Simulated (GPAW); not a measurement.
**ZnAg (Pm-3m): the Zn K absorption edge**

Aim: the near-edge shape at the Zn K edge of ZnAg (Pm-3m), and what the core hole does to it.

Calculated with GPAW 26.7.0; X-ray absorption from dipole matrix elements to empty bands, plane-wave PAW LDA.

## Step 1: The starting structure

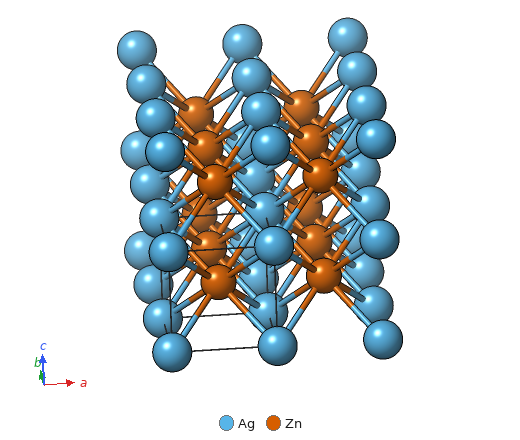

The cell as given, slightly off an axis (silver blue, zinc orange). 2×3×2 cells are drawn. Some periodic images of atoms are drawn too.

Structure file:

```xyz
2
Lattice="3.1560 0.0000 0.0000 0.0000 3.1560 0.0000 0.0000 0.0000 3.1560" Properties=species:S:1:pos:R:3 pbc="T T T"
Ag    0.0000    0.0000    0.0000
Zn    1.5780    1.5780    1.5780
```

## Step 2: Ground state of the crystal

The ground state comes first: it tells whether the system has a gap, which decides how the excited electron is treated.

File scf.py:

```python
import numpy as np
from ase import Atoms
from ase.parallel import parprint, paropen
from gpaw import GPAW, PW, FermiDirac, Mixer, MixerDif, setup_paths
from gpaw.test import gen
setup_paths.insert(0, '.')
gen('Zn', name='nch1s', xcname='LDA', corehole=(1, 0, 0), write_xml=True)
from gpaw.mpi import world
world.barrier()

atoms = Atoms('AgZn',
    cell=[[3.156, 0, 0],
     [0, 3.156, 0],
     [0, 0, 3.156]],
    scaled_positions=[[0, 0, 0],
     [0.5, 0.5, 0.5]],
    pbc=True)
atoms.calc = calc = GPAW(legacy_gpaw=True, mode=PW(430, force_complex_dtype=True), xc='LDA', setups={1: 'nch1s'},
    kpts={'size': (8, 8, 8), 'gamma': True}, occupations=FermiDirac(0.05),
    charge=0, mixer=Mixer(0.1, 5, 50), maxiter=150,
    convergence={'density': 0.0001, 'eigenstates': 1e-6}, txt='scf.txt')
energy = atoms.get_potential_energy() + calc.get_reference_energy()
ef = calc.get_fermi_level()
out = dict(energy=energy, fermi=ef, forces=atoms.get_forces().tolist())
parprint(f'all-electron energy {energy:.4f} eV, Fermi level {ef:.4f} eV')
ev = np.array([[calc.get_eigenvalues(k, s) for k in range(len(calc.get_ibz_k_points()))] for s in range(calc.get_number_of_spins())])
out['homo'], out['lumo'], out['counts'] = ev[ev < ef].max(), ev[ev > ef].min(), sorted(set((ev < ef).sum((0, 2)).tolist()))
out['filled'] = (ev[:, 0] < ef).sum(1).tolist()
import json
with paropen('out.json', 'w') as f:
    json.dump(out, f)
```

Launch:

```sh
> OMP_NUM_THREADS=1 mpirun -n 4 gpaw python scf.py
```

Numbers of over 12 decimals in the logs are rounded to 6 here.

The program printed:

```text
Input parameters:
  convergence: {density: 0.0001,
                eigenstates: 1e-06}
  kpts: {gamma: True,
         size: (8, 8, 8)}
  maxiter: 150
  mixer: {backend: pulay,
          beta: 0.1,
          method: separate,
          nmaxold: 5,
          weight: 50}
  mode: {ecut: 430.0,
         force_complex_dtype: True,
         name: pw}
  occupations: {fixmagmom: False,
                name: fermi-dirac,
                width: 0.05}
  setups: {1: nch1s}

Initialize ...

[... PAW data sets ...]

Reference energy: -193252.433957  # eV

Spin-paired calculation

[... convergence settings ...]
Symmetries present (total): 48
  [... symmetry matrices ...]

512 k-points: 8 x 8 x 8 Monkhorst-Pack grid + [1/16,1/16,1/16]
35 k-points in the irreducible part of the Brillouin zone
       k-points in crystal coordinates                weights
   0:     0.00000000    0.00000000    0.00000000          1/512
   1:     0.12500000    0.00000000    0.00000000          6/512
   2:     0.12500000    0.12500000    0.00000000         12/512
   3:     0.12500000    0.12500000    0.12500000          8/512
   4:     0.25000000    0.00000000    0.00000000          6/512
   5:     0.25000000    0.12500000    0.00000000         24/512
   6:     0.25000000    0.12500000    0.12500000         24/512
   7:     0.25000000    0.25000000    0.00000000         12/512
   8:     0.25000000    0.25000000    0.12500000         24/512
   9:     0.25000000    0.25000000    0.25000000          8/512
          ...
  34:     0.50000000    0.50000000    0.50000000          1/512

Wave functions: Plane wave expansion
  Cutoff energy: 430.000 eV
  Number of coefficients (min, max): 619, 651
  Pulay-stress correction: 0.000000 eV/Ang^3 (de/decut=0.000000)
  Using FFTW library
  Wavefunction extrapolation:
    Improved wavefunction reuse through dual PAW basis

Occupation numbers: Fermi-Dirac:
  width: 0.0500  # eV

Eigensolver
   Davidson(niter=2)

Densities:
  Coarse grid: 16*16*16 grid
  Fine grid: 32*32*32 grid
  Total Charge: 0.000000

Density mixing:
  Method: separate
  Backend: pulay
  Linear mixing parameter: 0.1
  old densities: 5
  Width of damping distribution: 1.1
  Damping of long wavelength oscillations: 50

[... Hamiltonian set-up ...]
Number of atoms: 2
Number of atomic orbitals: 21
Number of bands in calculation: 21
Number of valence electrons: 29
Bands to converge: occupied

... initialized

Initializing position-dependent things.

Density initialized from atomic densities
Creating initial wave functions:
  21 bands from LCAO basis set

Positions:
   0 Ag     0.000000    0.000000    0.000000    ( 0.0000,  0.0000,  0.0000)
   1 Zn     1.578000    1.578000    1.578000    ( 0.0000,  0.0000,  0.0000)

Unit cell:
           periodic     x           y           z      points  spacing
  1. axis:    yes    3.156000    0.000000    0.000000    16     0.1973
  2. axis:    yes    0.000000    3.156000    0.000000    16     0.1973
  3. axis:    yes    0.000000    0.000000    3.156000    16     0.1973

  Lengths:   3.156000   3.156000   3.156000
  Angles:   90.000000  90.000000  90.000000

Effective grid spacing dv^(1/3) = 0.1973

iter:   1    -6.383503
iter:   2    -6.228381   -1.51  -1.47
iter:   3    -5.988594   -1.79  -1.52
iter:   4    -6.013217   -3.09  -1.93
iter:   5    -5.969748   -2.24  -1.95
iter:   6    -5.966695   -4.01  -2.54
iter:   7    -5.957828c  -2.80  -2.92
iter:   8    -5.955268c  -3.70  -3.09
iter:   9    -5.957488c  -3.80  -3.52
iter:  10    -5.955141c  -3.82  -3.37
iter:  11    -5.955145c  -5.44  -4.52c
iter:  12    -5.955146c  -6.90c -4.49c

Converged after 12 iterations.

Dipole moment: (0.000000, 0.000000, 0.000000) |e|*Ang

Energy contributions relative to reference atoms: (reference = -193252.433957)

Kinetic:         -6.538090
Potential:       +6.465197
External:        +0.000000
XC:              -6.052845
Entropy (-ST):   -0.002305
Local:           +0.171745
SIC:             +0.000000
--------------------------
Free energy:     -5.956298
Extrapolated:    -5.955146

Showing only first 2 kpts
 Kpt  Band  Eigenvalues  Occupancy
  0    12      3.34392    2.00000
  0    13      3.34392    2.00000
  0    14     12.85520    0.00000
  0    15     12.85520    0.00000

  1    12      3.20986    2.00000
  1    13      3.32443    2.00000
  1    14     11.09772    0.00000
  1    15     13.28789    0.00000

Fermi level: 7.39848

No gap
No difference between direct/indirect transitions

Forces in eV/Ang:
  0 Ag    0.00000    0.00000    0.00000
  1 Zn   -0.00000    0.00000    0.00000
Scalar-relativistic atomic LDA calculation for Zn (Zinc, Z=30)
Core hole in 1s state (1s occupation: 2.0)
600 radial gridpoints.
|------------------------------------------------|
|------------------------------------------------|
[... the atom generator's iteration count ...]

Energy contributions:
-------------------------
Kinetic:    +1820.136505
XC:           -68.759408
Potential:  -3544.299429
-------------------------
Total:      -1792.922333

state      eigenvalue         ekin         rmax
-----------------------------------------------
1s^2.0 :  -349.206168   449.580746        0.033
2s^2.0 :   -42.473795    85.129008        0.190
2p^6.0 :   -36.877768    83.147768        0.152
3s^2.0 :    -4.724967    18.930386        0.589
3p^6.0 :    -3.060180    16.736648        0.592
3d^10.0:    -0.383140    11.061255        0.564
4s^2.0 :    -0.228494     1.468588        2.078
4p^0.0 :    -0.045217     0.573191        3.031
-----------------------------------------------
(units: Bohr and Hartree)

Generating PAW setup
Kinetic energy of the core from tauc = 1724.019189
Cutoffs:
rc(s)=2.430
rc(p)=2.400
rc(d)=2.230
rc(vbar)=2.260
rc(comp)=2.200
rc(nct)=2.430

Kinetic energy of the core states: 1706.586777
Charge: 0.0
Core electrons: 18.0
Valence electrons: 12.0
Pseudo-core charge: 0.107007
Shape function alpha=2.066
Pseudo-electron charge 3.914685
state    eigenvalue         norm
--------------------------------
4s(2) :    -0.228494     1.130383
*s    :     0.771506
4p(0) :    -0.045217     1.008310
*p    :     0.954783
3d(10):    -0.383140     0.154691
*d    :     0.616860
--------------------------------

Diagonalizing with gridspacing h=0.050

state   all-electron     PAW
-------------------------------
4s:      -0.228494    -0.228671
4p:      -0.045217    -0.045275
3d:      -0.383140    -0.383726
*f:                    0.072913
-------------------------------
all-electron energy -193258.3891 eV, Fermi level 7.3985 eV
```

Elapsed: 5.2 s, on 4 MPI ranks of Intel Xeon Platinum 8488C (Sapphire Rapids), shared host; peak memory 0.17 GiB.

The mesh shows no gap, so the system is treated as a metal and the core electron is put at the Fermi level (neutral cell).

## Step 3: Spectrum without a core hole, Zn atom 2

This cheap baseline ignores the attraction of the hole: it shows the absorber's empty states as they are in the ground state. The data set with a hole of occupation 0 only carries the core orbital.

The absorber has 8 Ag at 2.73 Å and 6 Zn at 3.16 Å (cube and octahedron, as in bcc, site symmetry m-3m).

File xas.py:

```python
import numpy as np
from ase import Atoms
from ase.parallel import parprint, paropen
from gpaw import GPAW, PW, FermiDirac, Mixer, MixerDif, setup_paths
from gpaw.test import gen
setup_paths.insert(0, '.')
gen('Zn', name='nch1s', xcname='LDA', corehole=(1, 0, 0), write_xml=True)
from gpaw.mpi import world
world.barrier()

atoms = Atoms('AgZn',
    cell=[[3.156, 0, 0],
     [0, 3.156, 0],
     [0, 0, 3.156]],
    scaled_positions=[[0, 0, 0],
     [0.5, 0.5, 0.5]],
    pbc=True)
atoms.calc = calc = GPAW(legacy_gpaw=True, mode=PW(430, force_complex_dtype=True), xc='LDA', setups={1: 'nch1s'},
    kpts={'size': (11, 11, 11), 'gamma': True}, occupations=FermiDirac(0.1),
    charge=0, mixer=Mixer(0.1, 5, 50), maxiter=150,
    convergence={'density': 0.0001, 'eigenstates': 1e-6}, txt='scf.txt')
energy = atoms.get_potential_energy() + calc.get_reference_energy()
ef = calc.get_fermi_level()
out = dict(energy=energy, fermi=ef, forces=atoms.get_forces().tolist())
parprint(f'all-electron energy {energy:.4f} eV, Fermi level {ef:.4f} eV')
ev = np.array([[calc.get_eigenvalues(k, s) for k in range(len(calc.get_ibz_k_points()))] for s in range(calc.get_number_of_spins())])
out['homo'], out['lumo'], out['counts'] = ev[ev < ef].max(), ev[ev > ef].min(), sorted(set((ev < ef).sum((0, 2)).tolist()))
out['filled'] = (ev[:, 0] < ef).sum(1).tolist()

from ase.units import Ha
from gpaw.xas import dipole_matrix_elements
nb = int(calc.get_number_of_electrons() / 2) + 22
top = nb
nscf = calc.fixed_density(kpts={'size': (8, 8, 8), 'gamma': True},
    convergence={'eigenstates': 1.0}, txt='nscf.txt')
nscf.diagonalize_full_hamiltonian(nbands=nb)
cell = atoms.cell.array
ops = [cell.T @ U.T @ np.linalg.inv(cell.T) for U in nscf.wfs.kd.symmetry.op_scc]
E = np.arange(-25, 34, 0.1)
fwhm = np.interp(E, [4, 25], [1.67, 3.5])
Y, X, zero, highest = 0, 0, 1e9, 1e9
for spin in range(nscf.get_number_of_spins()):
    wfs = nscf.wfs
    mine = wfs.bd.get_slice()  # this rank's bands
    A = dipole_matrix_elements(wfs.setups[1])
    eps = np.zeros((wfs.kd.nibzkpts, nb))
    d = np.zeros((3, A.shape[1], wfs.kd.nibzkpts, nb), complex)
    for kpt in wfs.kpt_u:
        if kpt.s == spin and 1 in kpt.P_ani:
            eps[kpt.k, mine] = kpt.eps_n * Ha
            d[:, :, kpt.k, mine] = (kpt.weight * wfs.nspins / 2) ** 0.5 * np.inner(A, kpt.P_ani[1])
    world.sum(eps)
    world.sum(d)
    T = np.einsum('amkn,bmkn->abkn', d, d.conj()).real
    T = sum(np.einsum('ai,ijkn,bj->abkn', R, T, R) for R in ops) / len(ops)
    empty = eps > ef
    zero, highest = min(zero, eps[empty].min()), min(highest, eps[:, top - 1].min())
    lines = [(eps, T, empty)] if spin == 0 else lines + [(eps, T, empty)]
for eps, T, empty in lines:
    f = np.einsum('aakn->akn', T).reshape(3, -1)
    x = eps.ravel() - zero
    w = np.interp(x, E, fwhm) / 2.35482
    g = np.exp(-0.5 * ((E[:, None] - x) / w) ** 2) / (w * (2 * np.pi) ** 0.5)
    Y = Y + (f * empty.ravel()) @ g.T
    X = X + (f * ~empty.ravel()) @ g.T
out.update(E=E.round(2).tolist(), xas=Y.tolist(), xes=X.tolist(), zero=zero, valid=highest - zero, nk=len(eps), nb=nb)
for i in range(0, len(E), 10):
    parprint(f'{E[i]:7.2f}', *(f'{v:10.3e}' for v in Y[:, i]))
import json
with paropen('out.json', 'w') as f:
    json.dump(out, f)
```

Launch:

```sh
> OMP_NUM_THREADS=1 mpirun -n 4 gpaw python xas.py
```

The program printed:

```text
Input parameters:
  convergence: {density: 0.0001,
                eigenstates: 1e-06}
  kpts: {gamma: True,
         size: (11, 11, 11)}
  maxiter: 150
  mixer: {backend: pulay,
          beta: 0.1,
          method: separate,
          nmaxold: 5,
          weight: 50}
  mode: {ecut: 430.0,
         force_complex_dtype: True,
         name: pw}
  occupations: {fixmagmom: False,
                name: fermi-dirac,
[...]
*d    :     0.616860
--------------------------------

Diagonalizing with gridspacing h=0.050

state   all-electron     PAW
-------------------------------
4s:      -0.228494    -0.228671
4p:      -0.045217    -0.045275
3d:      -0.383140    -0.383726
*f:                    0.072913
-------------------------------
all-electron energy -193258.3772 eV, Fermi level 7.5655 eV
[...]
32.00  1.623e-07  1.623e-07  1.623e-07
  33.00  1.476e-07  1.476e-07  1.476e-07
[key lines of the parts left out:]
Converged after 11 iterations.
Dipole moment: (-0.000000, 0.000000, -0.000000) |e|*Ang
Free energy:     -5.951102
Fermi level: 7.56549
```

Wall time 11 s (4 MPI ranks); peak memory 0.23 GiB; 43 s of CPU time.

The Zn K spectrum, Zn atom 2, no core hole (energy from the lowest empty level; intensity scaled to a mean of 1 over the first 20 eV):

| E (eV) | intensity |
| --- | --- |
| -2.0 | 0.00 |
| -0.5 | 0.13 |
| 1.0 | 0.42 |
| 2.5 | 0.55 |
| 4.0 | 0.90 |
| 5.5 | 1.22 |
| 7.0 | 1.38 |
| 8.5 | 1.27 |
| 10.0 | 1.19 |
| 11.5 | 1.00 |
| 13.0 | 1.42 |
| 14.5 | 1.12 |
| 16.0 | 0.97 |
| 17.5 | 0.92 |
| 19.0 | 0.73 |
| 20.5 | 0.83 |
| 22.0 | 0.90 |
| 23.5 | 0.85 |
| 25.0 | 0.96 |
| 26.5 | 1.15 |
| 28.0 | 1.15 |
| 29.5 | 1.13 |
| 31.0 | 1.09 |

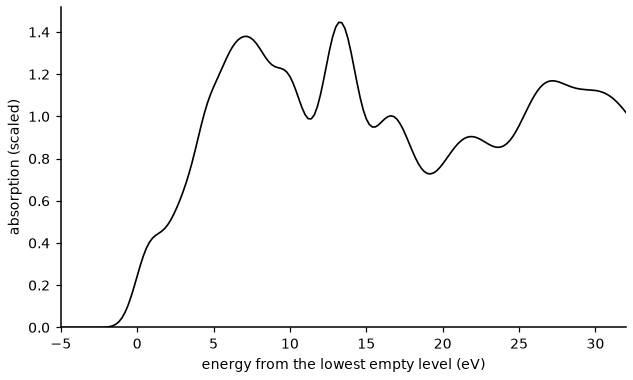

The Zn K edge, Zn atom 2, no core hole: main maxima at 7.2, 13.2 and 27.2 eV.

Main maxima below 30 eV (height): 7.2 eV (1.38), 13.2 eV (1.45), 16.6 eV (1.00), 21.8 eV (0.90) and 27.2 eV (1.17). A K edge sees empty p states on the absorber.

The same matrix elements for filled bands give the Zn K emission of Zn atom 2 (ground-state approximation; energy from the lowest empty level, largest value 1):

| E (eV) | emission |
| --- | --- |
| -24.0 | 0.00 |
| -22.5 | 0.00 |
| -21.0 | 0.00 |
| -19.5 | 0.00 |
| -18.0 | 0.00 |
| -16.5 | 0.00 |
| -15.0 | 0.00 |
| -13.5 | 0.00 |
| -12.0 | 0.00 |
| -10.5 | 0.00 |
| -9.0 | 0.09 |
| -7.5 | 0.33 |
| -6.0 | 0.82 |
| -4.5 | 0.47 |
| -3.0 | 0.60 |
| -1.5 | 1.00 |
| 0.0 | 0.35 |
| 1.5 | 0.00 |
| 3.0 | 0.00 |

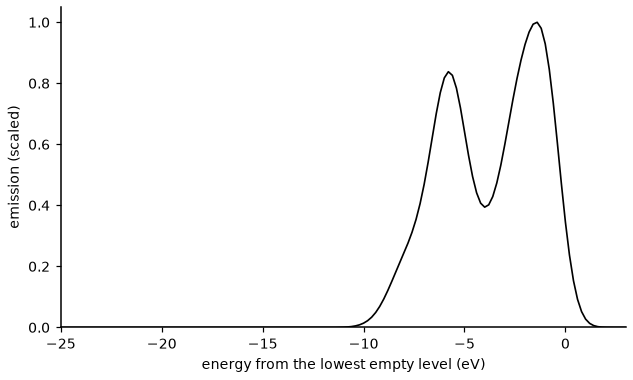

X-ray emission from the filled bands.

Emission maxima: -5.8 eV (0.84) and -1.4 eV (1.00).

## Step 4: Reference energy of the supercell

The photon energy needs a difference of total energies, so the cell and mesh of the coming hole run are first run without a hole.

scf.py, as its differences from that of step 2:

```diff
@@ -10,11 +10,17 @@
 
-atoms = Atoms('AgZn',
-    cell=[[3.156, 0, 0],
-     [0, 3.156, 0],
-     [0, 0, 3.156]],
+atoms = Atoms('Ag4Zn4',
+    cell=[[3.156, 3.156, 3.156],
+     [-3.156, 3.156, -3.156],
+     [-3.156, -3.156, 3.156]],
     scaled_positions=[[0, 0, 0],
-     [0.5, 0.5, 0.5]],
+     [0, 0.5, 0.5],
+     [0.5, 0, 0.5],
+     [0.5, 0.5, 0],
+     [0.5, 0, 0],
+     [0.5, 0.5, 0.5],
+     [0, 0, 0.5],
+     [0, 0.5, 0]],
     pbc=True)
-atoms.calc = calc = GPAW(legacy_gpaw=True, mode=PW(430, force_complex_dtype=True), xc='LDA', setups={1: 'nch1s'},
-    kpts={'size': (8, 8, 8), 'gamma': True}, occupations=FermiDirac(0.05),
+atoms.calc = calc = GPAW(legacy_gpaw=True, mode=PW(430, force_complex_dtype=True), xc='LDA', setups={4: 'nch1s'},
+    kpts={'size': (6, 6, 6), 'gamma': True}, occupations=FermiDirac(0.1),
     charge=0, mixer=Mixer(0.1, 5, 50), maxiter=150,
```

Launch:

```sh
> OMP_NUM_THREADS=1 mpirun -n 4 gpaw python scf.py
```

The program printed:

```text
Input parameters:
  convergence: {density: 0.0001,
                eigenstates: 1e-06}
  kpts: {gamma: True,
         size: (6, 6, 6)}
  maxiter: 150
  mixer: {backend: pulay,
          beta: 0.1,
          method: separate,
          nmaxold: 5,
          weight: 50}
  mode: {ecut: 430.0,
         force_complex_dtype: True,
         name: pw}
  occupations: {fixmagmom: False,
                name: fermi-dirac,
[...]
*s    :     0.771506
4p(0) :    -0.045217     1.008310
*p    :     0.954783
3d(10):    -0.383140     0.154691
*d    :     0.616860
--------------------------------

Diagonalizing with gridspacing h=0.050

state   all-electron     PAW
-------------------------------
4s:      -0.228494    -0.228671
4p:      -0.045217    -0.045275
3d:      -0.383140    -0.383726
*f:                    0.072913
-------------------------------
all-electron energy -773033.4266 eV, Fermi level 7.5965 eV
[key lines of the parts left out:]
Converged after 13 iterations.
Dipole moment: (0.000000, -0.000000, -0.000000) |e|*Ang
Free energy:    -23.733807
Fermi level: 7.59652
```

Run time: 34 s. Hardware: 4 MPI ranks; peak memory 0.26 GiB.

Reference energy: -773033.427 eV with the cores included.

(Continued in part 2 of 3.)

[Banner, clock and machine lines of the logs are left out without a mark of their own.]

[Logs are printed without paths, hosts, clocks, repeated set-up lines and the standing remarks that a program may print on its own settings, such as how far it seeks lower states.]

[Hosts, paths, dates, database ids (printed as entryN), source tags and the programs' standing remarks are cut or masked in the printed files.]

[Lists of maxima count a maximum above −3 eV only where it reaches 4 % of the highest in the window and stands out from its surroundings by 2 % of it (1.5 % where it reaches 55 %); shoulders and weaker maxima are passed over, and of the rest the first, up to two pre-edge ones and the few strongest are named.]
